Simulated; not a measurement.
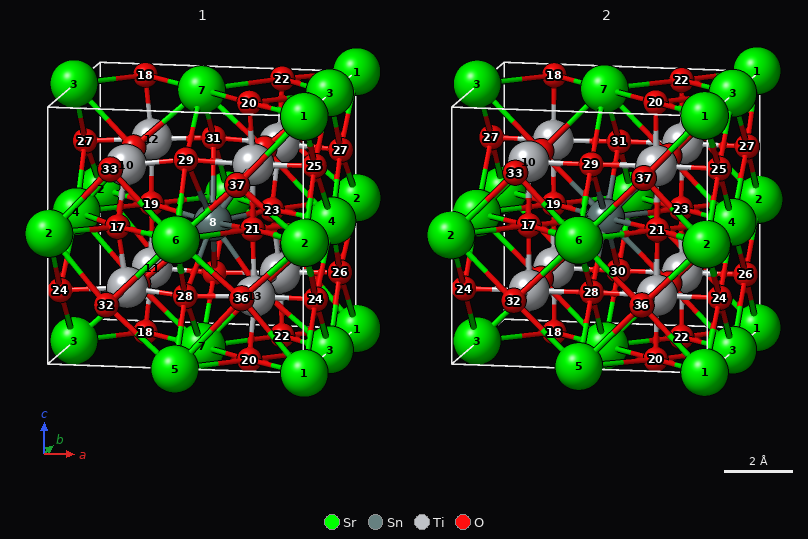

Two geometries of a defect cell of composition Sr$_{7}$SnTi$_{8}$O$_{23}$, drawn at one scale. One is the start of a relaxation, the other its converged end. Style: ball-and-stick. Shown: the cell of the calculation (origin shifted), slightly off an axis.

The calculation used DFT, PBEsol, PAW, plane waves. (plane-wave cutoff 420 eV; k-point mesh 1 × 1 × 1; mesh shifted by (0.25, 0.25, 0.25); collinear spin; atoms relaxed in a fixed cell; force threshold 0.03 eV/Å; at most 80 steps)

**Which of the two is the end point?**

Structure 1 is the relaxed one. The atom that moves furthest is the Sn atom (0.35 Å roughly along [2 0 −1]). Largest moves by element: Sn 0.35 Å, O 0.27 Å, Ti 0.12 Å, Sr 0.12 Å. The lattice vectors keep their values. Among the contacts that change: O–Sn 2.708 → 3.244 Å, O–Sn 2.719 → 2.217 Å, O–Sn 2.767 → 3.249 Å, O–Sn 2.752 → 2.355 Å. Among the angles between lasting bonds that change: Ti–O–Ti 177.4° → 159.5°, Ti–O–Ti 177.4° → 161.3°, Ti–O–Ti 178.9° → 163.7°. Over 18 geometry steps the energy falls by 0.993 eV per cell of the calculation. Largest force component: 1.2 eV/Å at the start, 0.024 eV/Å at the end. The program noted that the starting moments weren't kept. Cost: 4.8 min on 7 threads of Arm Neoverse-V2, peak memory 1.7 GiB.

Limits of the set-up: the periodic images lie only 7.8 Å apart, so the values are limited by the cell's size.
